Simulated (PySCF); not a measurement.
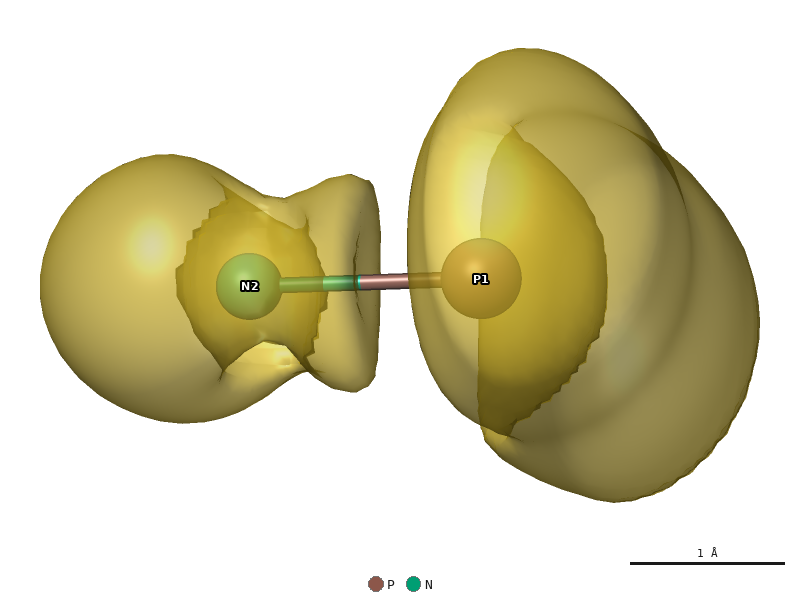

*PN (charge −1, doublet). Isosurface of the ELF at 0.75 (yellow), seen from one side. Only the valence region is drawn (cores and ρ < 0.01 e/Å³ removed).*

These are results of PBE0/aug-pcseg-1, non-relativistic, at a bond length of 1.551 Å (PySCF), not measurements.

```yaml
atoms:
  - { symbol: P, position_ang: [0.0000, 0.0000, -0.4829] }
  - { symbol: N, position_ang: [0.0000, 0.0000, 1.0681] }
```

> Identify the bonds, lone pairs and shells in this picture.

The ELF exceeds this value in one lobe on N, pointing away from the bonds (non-bonding electrons) and one lobe on P, pointing away from the bonds (non-bonding electrons).

Values along some short contacts:
P–N (1.55 Å): the ELF peaks at about 0.85 between the atoms; a polar covalent bond.
